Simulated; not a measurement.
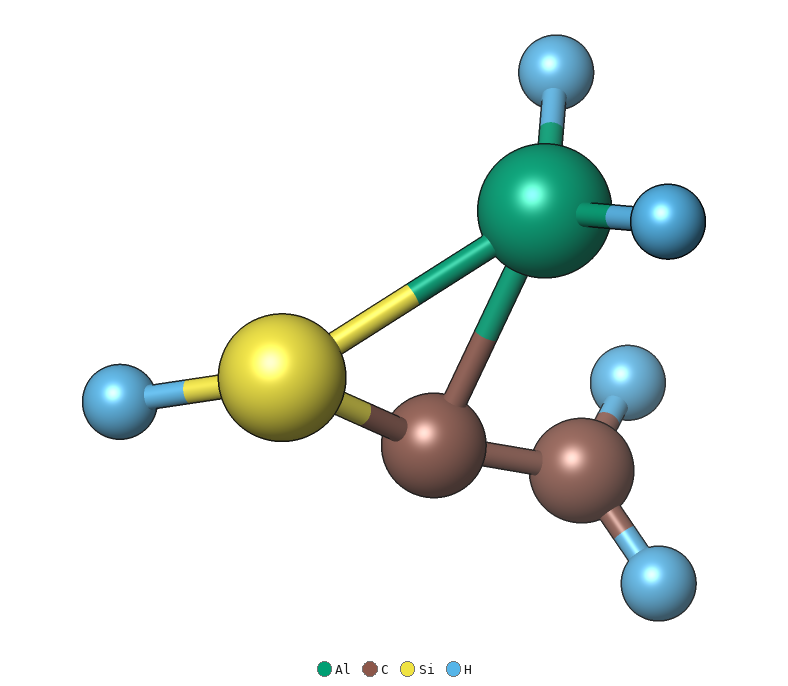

Ball-and-stick drawing of a structure. Every bond is drawn as one stick, whatever its order.

Description:

The molecule is C2H5AlSi. The point group is C1. Coordination, clear cases only: 1 Si trigonal pyramidal; 1 C trigonal planar.

More results for the same structure follow; atom numbers are the same in all pictures, views and colours differ. The geometry was computed by an optimisation with PBE0-D4/def2-TZVP. No frequency run is at hand to confirm it as a minimum.

**Shape**

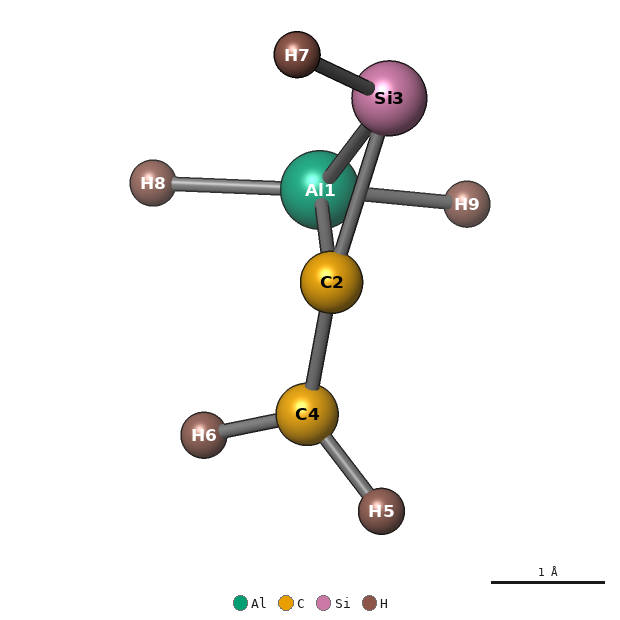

No frequency run is at hand to confirm it as a minimum.

Give the bond lengths.

```json
{"bond": "Al1–C2", "length (Å)": "2.150"}
{"bond": "Al1–Si3", "length (Å)": "2.498"}
{"bond": "Al1–H8", "length (Å)": "1.584"}
{"bond": "Al1–H9", "length (Å)": "1.579"}
{"bond": "C2–Si3", "length (Å)": "1.733"}
{"bond": "C2–C4", "length (Å)": "1.330"}
{"bond": "Si3–H7", "length (Å)": "1.499"}
{"bond": "C4–H5", "length (Å)": "1.089"}
{"bond": "C4–H6", "length (Å)": "1.097"}
```

**Electronic properties**

No frequency run is at hand to confirm it as a minimum. Properties computed with RKS PBE0-D4/def2-TZVPP.

**Estimate the HOMO–LUMO gap.**

4.92 eV.

**Estimate the HOMO energy (Kohn–Sham orbital).**

−7.06 eV.

**What is the dispersion correction?**

−18.2 kJ/mol.

**Dipole moment**

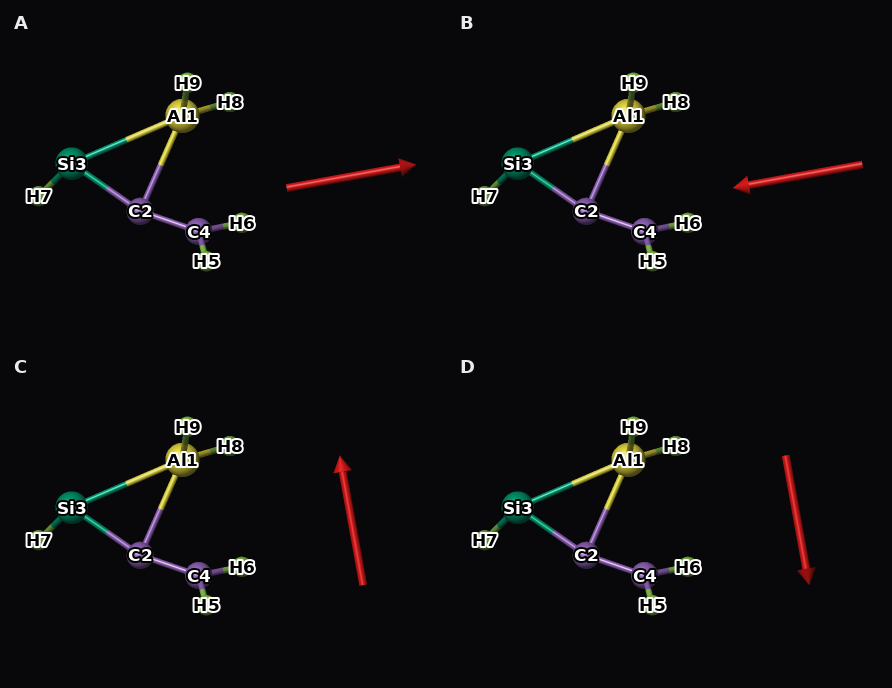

The same molecule four times, each with an arrow. No frequency run is at hand to confirm it as a minimum. Level of theory: RKS PBE0-D4/def2-TZVP.

**Which arrow points along the dipole moment, from the negative to the positive end?**

D. The dipole moment is 1.18 D; it points from the side of H9 to the side of H5 (the outermost atoms at the two ends).

**Charges**

The questions are on Mulliken charges. No frequency run is at hand to confirm it as a minimum. Level of theory: RKS PBE0-D4/def2-TZVP.

List the Mulliken charges.

```tsv
atom	value (e)
Al1	0.28
C2	−0.13
Si3	−0.04
C4	−0.26
H5	0.16
H6	0.18
H7	0.02
H8	−0.10
H9	−0.10
```

Mulliken values depend strongly on the basis set and can even reverse the polarity of a bond.

Wall time of the runs with 9 atoms in the input: PBE0-D4/def2-TZVPP, 2.8 s; PBE0-D4/def2-TZVP, 35 s. They ran on 2 threads of Intel Xeon 6975P-C. Launch command: `dft run in.yaml --threads 2 --pin off --events-out ev --progress --plain --max-ram 4352MiB`. The times give a sense of scale, and aren't a controlled comparison. The hosts were shared, so the times are rough. The program was a development build.
